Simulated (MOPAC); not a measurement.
**BBrCl: single-point calculation**

- system: BBrCl, multiplicity 2, SMILES Cl[B]Br
- method: PM6-D3, ROHF, dispersion D3 (MOPAC 23.2.5)

The geometry was optimised with PM6-D3.

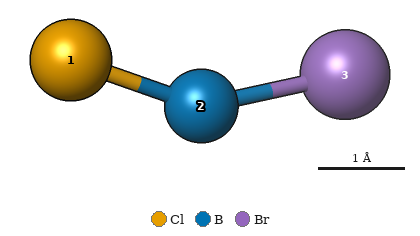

**Figure 1.** The structure as given in the input (ball-and-stick view, seen at a tilt; atoms are numbered from 1 in the order of the input). Bond lengths as drawn: B–Br 1.85 Å and B–Cl 1.69 Å.

**Input (job.mop)**
```
PM6-D3 DOUBLET 1SCF RHF AUX(PRECISION=9) THREADS=1
BBrCl charge 0

Cl    -0.245309 1     1.692018 1     0.038132 1
B     -0.223910 1     0.012112 1    -0.133707 1
Br     0.614352 1    -1.609237 1     0.140672 1
```

Command:
```bash
mopac job.mop
```

**The program's output**
```
MOPAC v23.2.5
PM6-D3 CALCULATION RESULTS

 *  PM6-D3     - CORRECT DISPERSION USING D3 METHOD
 *  DOUBLET    - SPIN STATE DEFINED AS A DOUBLET
 *  RHF        - RESTRICTED HARTREE-FOCK CALCULATION
 *  1SCF       - DO 1 SCF AND THEN STOP
 *  THREADS=1  - MULTI-THREADING NOT USED
 *  AUX        - OUTPUT AUXILIARY INFORMATION
PM6-D3 DOUBLET 1SCF RHF AUX(PRECISION=9) THREADS=1
 BBrCl charge 0

   ATOM   CHEMICAL          X               Y               Z
  NUMBER   SYMBOL      (ANGSTROMS)     (ANGSTROMS)     (ANGSTROMS)

     1      Cl         -0.24530900  *   1.69201800  *   0.03813200  *
     2       B         -0.22391000  *   0.01211200  *  -0.13370700  *
     3      Br          0.61435200  *  -1.60923700  *   0.14067200  *

          CARTESIAN COORDINATES

    NO.       ATOM           X           Y           Z

     1        Cl         -0.2453      1.6920      0.0381
     2         B         -0.2239      0.0121     -0.1337
     3        Br          0.6144     -1.6092      0.1407

           Empirical Formula: Cl B Br  =     3 atoms

      MOLECULAR POINT GROUP   :   Cs

 DOUBLET STATE CALCULATION

      THERE ARE    8 DOUBLY FILLED LEVELS

      RHF CALCULATION, NO. OF DOUBLY OCCUPIED LEVELS = 8

                       NO. OF SINGLY OCCUPIED LEVELS =    1

 -------------------------------------------------------------------------------
 PM6-D3 DOUBLET 1SCF RHF AUX(PRECISION=9) THREADS=1
 BBrCl charge 0

     1SCF WAS SPECIFIED, SO BFGS WAS NOT USED
     SCF FIELD WAS ACHIEVED

                              PM6-D3 CALCULATION

          FINAL HEAT OF FORMATION =        -11.51037 KCAL/MOL =     -48.15941 KJ/MOL

          COSMO AREA              =        101.37 SQUARE ANGSTROMS
          COSMO VOLUME            =         85.16 CUBIC ANGSTROMS

          IONIZATION POTENTIAL    =          8.302838 EV          STATE:   1 DOUBLET A'
          HOMO (SOMO) LUMO (EV)   =      -11.191 ( -4.856) -0.517
          NO. OF FILLED LEVELS    =          8
          AND NO. OF OPEN LEVELS  =          1
          MOLECULAR WEIGHT        =        126.1670         POINT GROUP:  Cs

          MOLECULAR DIMENSIONS (Angstroms)

            Atom       Atom       Distance
           Br     3   Cl     1     3.41289
            B     2   Br     3     0.45918
           Cl     1    B     2     0.00000

          SCF CALCULATIONS        =          1

          WALL-CLOCK TIME         =      0.016 SECONDS
          COMPUTATION TIME        =      0.011 SECONDS

   ATOM   CHEMICAL          X               Y               Z
  NUMBER   SYMBOL      (ANGSTROMS)     (ANGSTROMS)     (ANGSTROMS)

     1      Cl         -0.24530900  *   1.69201800  *   0.03813200  *
     2       B         -0.22391000  *   0.01211200  *  -0.13370700  *
     3      Br          0.61435200  *  -1.60923700  *   0.14067200  *

                             CARTESIAN COORDINATES

   1   Cl       -0.245309000     1.692018000     0.038132000
   2    B       -0.223910000     0.012112000    -0.133707000
   3   Br        0.614352000    -1.609237000     0.140672000

           Empirical Formula: Cl B Br  =     3 atoms

      MOLECULAR POINT GROUP   :   Cs

                  EIGENVALUES
 -27.34118 -26.59266 -17.57204 -14.07205 -12.87067 -12.76610 -11.22477 -11.19143
  -4.85585  -0.51742  -0.26547   1.20669  86.93193  87.04134  87.07970  87.46380
  87.46492 113.52430 113.54035 113.61034 113.71575 113.72108

              NET ATOMIC CHARGES AND DIPOLE CONTRIBUTIONS

  ATOM NO.   TYPE          CHARGE      No. of ELECS.   s-Pop       p-Pop       d-Pop
    1         Cl          -0.074249        7.0742     1.99064     5.08168     0.00193
    2          B           0.222259        2.7777     1.48685     1.29090
    3         Br          -0.148010        7.1480     1.97313     5.17194     0.00295
 DIPOLE           X         Y         Z       TOTAL
 POINT-CHG.    -0.588     0.554    -0.256     0.847
 HYBRID         0.451     0.105     0.255     0.529
 SUM           -0.137     0.659    -0.002     0.673

          ATOMIC ORBITAL ELECTRON POPULATIONS

     Atom    s        px        py        pz      x^2-y^2     xz        z^2       yz        xy
    1 Cl   1.99064   1.86385   1.36818   1.84965   0.00086   0.00000   0.00029   0.00035   0.00043
    2  B   1.48685   0.34586   0.65287   0.29216
    3 Br   1.97313   1.78185   1.52178   1.86830   0.00088   0.00010   0.00045   0.00044   0.00107

 *                    *
 * JOB ENDED NORMALLY *
 *                    *

 TOTAL JOB TIME:             0.02 SECONDS

 == MOPAC DONE ==
```

**Summary**

- outcome: converged
- heat of formation: −11.51 kcal/mol
- basis functions: 22
- dipole moment: 0.67 D
- hardware: 1 thread of Arm Neoverse V1, 24 GiB of memory available, shared host
- peak memory: 0.082 GiB

MOPAC's energies along a path are heats of formation.
